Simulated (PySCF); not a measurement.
**What a change does: excited-state calculation on C5H10O2**

System: C5H10O2 (isobutyl formate), SMILES CC(C)COC=O.
Method of run A: TDDFT PBE0/aug-cc-pVDZ, vertical, gas phase, core orbitals frozen in the response (PySCF 2.14.0).

The geometry comes from this level: PBE0-D3(BJ)/def2-SVP. Text and figures count atoms from 1; the logs count them from 0 in places.

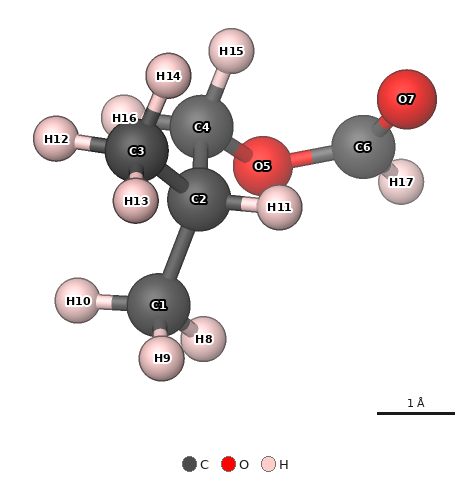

**Figure 1.** The structure (ball-and-stick view, seen at a tilt; atoms are numbered from 1 in the order of the input).

Input file, run A:
```
{"job": {"kind": "uv", "xc": "PBE0", "basis": "aug-cc-pVDZ"}, "charge": 0, "multiplicity": 1}
C     -1.047640    -1.437268    -0.051779
C     -0.549509     0.001771    -0.067452
C     -1.678400     0.993537    -0.319995
C      0.544407     0.205448    -1.106540
O      1.662784    -0.657978    -0.891597
C      2.590811    -0.238015    -0.036639
O      2.579359     0.799029     0.562418
H     -0.222683    -2.145171     0.114221
H     -1.792886    -1.588634     0.743828
H     -1.525501    -1.698073    -1.011151
H     -0.101778     0.234996     0.914481
H     -2.141529     0.826164    -1.306934
H     -2.469667     0.887483     0.437113
H     -1.320788     2.034310    -0.286755
H      0.890817     1.249776    -1.098271
H      0.176332    -0.045868    -2.112940
H      3.392451    -1.003229     0.033425
```

The first line tells a small driver script what to run in PySCF; the rest is the geometry in Å.

Hardware: 1 CPU thread, shared host.

Output (run A):
```
coarse grid: 13808 points
cycle   1  E = -346.4990608145  dE =  8.845e-01  |g| = 8.493e-01  |ddm| = 9.726e+00
cycle   2  E = -346.1801478266  dE =  3.189e-01  |g| = 1.543e+00  |ddm| = 3.064e+00
cycle   3  E = -346.6325955271  dE = -4.524e-01  |g| = 2.628e-01  |ddm| = 1.950e+00
cycle   4  E = -346.6454157944  dE = -1.282e-02  |g| = 7.979e-02  |ddm| = 4.063e-01
cycle   5  E = -346.6464819731  dE = -1.066e-03  |g| = 2.174e-02  |ddm| = 1.144e-01
cycle   6  E = -346.6465845561  dE = -1.026e-04  |g| = 5.025e-03  |ddm| = 5.069e-02
cycle   7  E = -346.6465903064  dE = -5.750e-06  |g| = 1.052e-03  |ddm| = 1.067e-02
final grid: 132176 points
cycle   8  E = -346.6543135401  dE = -4.059e-05  |g| = 1.257e-02  |ddm| = 3.049e-01
cycle   9  E = -346.6542773348  dE =  3.621e-05  |g| = 1.850e-02  |ddm| = 5.867e-02
cycle  10  E = -346.6543472126  dE = -6.988e-05  |g| = 2.228e-03  |ddm| = 2.788e-02
cycle  11  E = -346.6543481666  dE = -9.540e-07  |g| = 4.741e-04  |ddm| = 3.332e-03
cycle  12  E = -346.6543482027  dE = -3.611e-08  |g| = 1.989e-04  |ddm| = 9.020e-04
cycle  13  E = -346.6543482106  dE = -7.852e-09  |g| = 4.232e-05  |ddm| = 4.056e-04
cycle  14  E = -346.6543482110  dE = -3.984e-10  |g| = 1.157e-05  |ddm| = 1.045e-04
converged SCF energy = -346.6543482110

Static polarisability (au): isotropic 70.561, principal 61.296 70.040 80.347

Singlet excitations
state   eV       nm        f      main configurations
  1   5.8691    211.2   0.00170   H->L+1 0.46, H->L 0.45
  2   7.3376    169.0   0.01438   H->L 0.40, H->L+1 0.32, H->L+2 0.09
  3   7.6244    162.6   0.08545   H-1->L 0.63, H-1->L+1 0.17, H->L+1 0.12
  4   7.6862    161.3   0.03008   H->L+2 0.50, H-1->L+1 0.22, H-1->L 0.12
  5   7.7427    160.1   0.01689   H-1->L+1 0.48, H->L+2 0.30, H-1->L 0.10
  6   7.8733    157.5   0.00294   H->L+3 0.86
  7   7.9739    155.5   0.01047   H->L+4 0.78
  8   8.0444    154.1   0.00111   H-2->L 0.34, H-2->L+1 0.24, H-3->L 0.10
  9   8.1053    153.0   0.00692   H-1->L+2 0.87
 10   8.2051    151.1   0.00778   H-1->L+3 0.91

Triplet excitations (Tamm-Dancoff, eV): 5.2888 5.8906 7.2756 7.5739
```

The input of run B differs as follows (lines with − go, lines with + come):
```diff
-"basis": "aug-cc-pVDZ"
+"basis": "6-31+G*"
```

Predict how the results change.

The total energy of run B is 24.0 kcal/mol higher, which measures the change of settings and not a stability. The LUMO goes from −0.09 to 0.00 eV. The lowest excitation goes from 5.87 to 5.94 eV. The number of SCF iterations is the same. The basis functions go from 251 to 146.

Output (run B):
```
coarse grid: 13808 points
cycle   1  E = -346.5320141389  dE =  8.707e-01  |g| = 8.387e-01  |ddm| = 3.840e+00
cycle   2  E = -346.2243415638  dE =  3.077e-01  |g| = 1.517e+00  |ddm| = 2.372e+00
cycle   3  E = -346.6640895275  dE = -4.397e-01  |g| = 2.603e-01  |ddm| = 1.642e+00
cycle   4  E = -346.6769073917  dE = -1.282e-02  |g| = 7.634e-02  |ddm| = 3.319e-01
cycle   5  E = -346.6778875351  dE = -9.801e-04  |g| = 2.158e-02  |ddm| = 6.915e-02
cycle   6  E = -346.6779904931  dE = -1.030e-04  |g| = 4.553e-03  |ddm| = 3.580e-02
cycle   7  E = -346.6779951623  dE = -4.669e-06  |g| = 9.686e-04  |ddm| = 1.008e-02
final grid: 132176 points
cycle   8  E = -346.6160671633  dE = -2.706e-05  |g| = 1.261e-02  |ddm| = 1.056e-01
cycle   9  E = -346.6160317728  dE =  3.539e-05  |g| = 1.847e-02  |ddm| = 3.478e-02
cycle  10  E = -346.6161014491  dE = -6.968e-05  |g| = 2.258e-03  |ddm| = 2.229e-02
cycle  11  E = -346.6161024501  dE = -1.001e-06  |g| = 4.416e-04  |ddm| = 2.597e-03
cycle  12  E = -346.6161024832  dE = -3.307e-08  |g| = 1.685e-04  |ddm| = 5.524e-04
cycle  13  E = -346.6161024888  dE = -5.584e-09  |g| = 3.427e-05  |ddm| = 2.015e-04
cycle  14  E = -346.6161024891  dE = -2.556e-10  |g| = 1.032e-05  |ddm| = 1.049e-04
converged SCF energy = -346.6161024891

Static polarisability (au): isotropic 65.129, principal 56.221 65.324 73.842

Singlet excitations
state   eV       nm        f      main configurations
  1   5.9409    208.7   0.00161   H->L 0.92
  2   7.6375    162.3   0.06385   H-1->L 0.57, H->L+1 0.26
  3   7.8442    158.1   0.05341   H->L+1 0.52, H-1->L 0.32
  4   8.0801    153.4   0.03687   H-1->L+1 0.45, H->L+2 0.39
  5   8.1230    152.6   0.01318   H->L+2 0.29, H-1->L+1 0.27, H-2->L 0.20
  6   8.1298    152.5   0.00908   H-2->L 0.37, H-1->L+1 0.18, H-3->L 0.13
  7   8.3301    148.8   0.00125   H->L+3 0.68, H->L+4 0.16
  8   8.4038    147.5   0.01867   H->L+4 0.59, H->L+3 0.16, H->L+1 0.09
  9   8.4606    146.5   0.00358   H-1->L+2 0.43, H-3->L 0.26, H-2->L 0.15
 10   8.4917    146.0   0.00484   H-1->L+2 0.39, H-3->L 0.32, H-2->L 0.18

Triplet excitations (Tamm-Dancoff, eV): 5.3695 5.9389 7.6505 7.7880
```

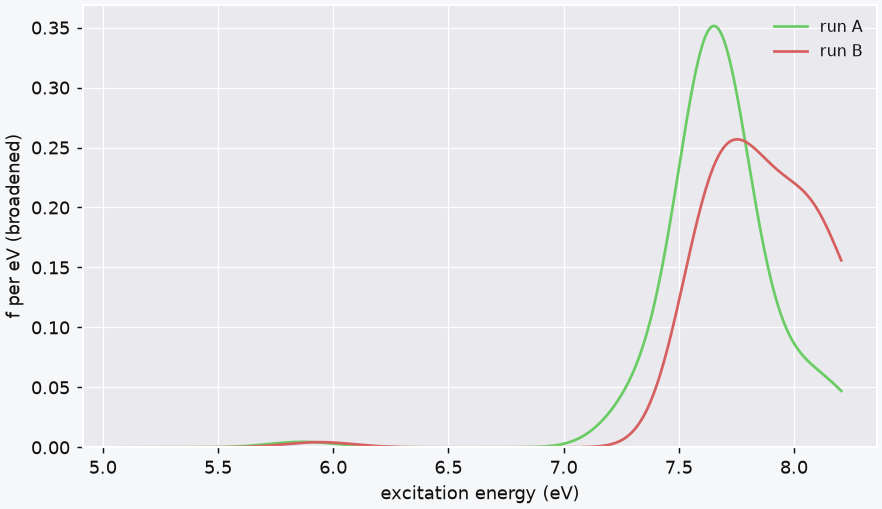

**Figure 2.** Absorption of the two runs from their computed states, each broadened by a Gaussian of 0.35 eV full width; the range ends where the shorter list of states ends.

The two runs side by side:

| quantity | run A | run B |
| --- | --- | --- |
| outcome | converged | converged |
| total energy (hartree) | −346.654348 | −346.616102 |
| HOMO (eV) | −8.26 | −8.30 |
| LUMO (eV) | −0.09 | 0.00 |
| dipole moment (D) | 1.89 | 1.90 |
| lowest excitation (eV) | 5.87 | 5.94 |
| SCF iterations | 14 | 14 |
| strongest computed line (eV) | 7.62 | 7.64 |
| basis functions | 251 | 146 |
| wall time (shared host) | 89 s | 42 s |
